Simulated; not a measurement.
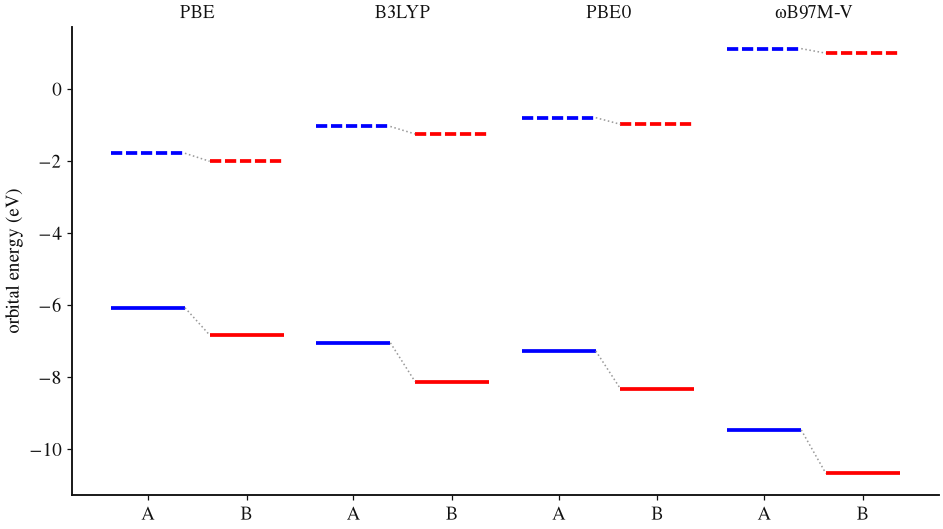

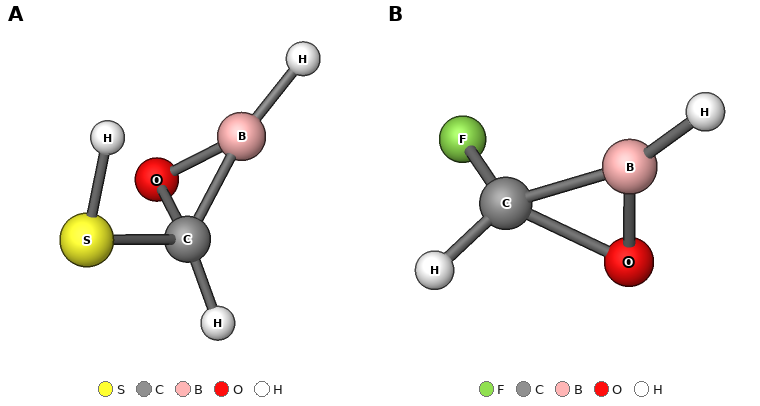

One change: A, CH₃BOS (SMILES S[C@@H]1BO1), becomes B, CH₂BFO (SMILES F[C@@H]1BO1). SH on C is replaced by F. HOMO (solid) and LUMO (dashed) computed in def2-TZVPP at PBE0-D4/def2-TZVP geometries, both minima by their frequencies, gas phase. Empty levels above zero depend strongly on the basis.

### What does the change do to HOMO and LUMO?

PBE: the HOMO falls by 0.76 eV, the LUMO falls by 0.22 eV, and the separation goes from 4.29 to 4.82 eV. B3LYP: the HOMO falls by 1.07 eV, the LUMO falls by 0.21 eV, and the separation goes from 6.01 to 6.87 eV. PBE0: the HOMO falls by 1.05 eV, the LUMO falls by 0.18 eV, and the separation goes from 6.48 to 7.34 eV. ωB97M-V: the HOMO falls by 1.21 eV, the LUMO falls by 0.13 eV, and the separation goes from 10.58 to 11.66 eV.

### Do the functionals agree on the effect?

They agree on the direction for both levels; the HOMO shift lies between −1.21 and −0.76 eV and the LUMO shift between −0.22 and −0.13 eV, while the separations themselves differ by up to 6.8 eV between functionals.
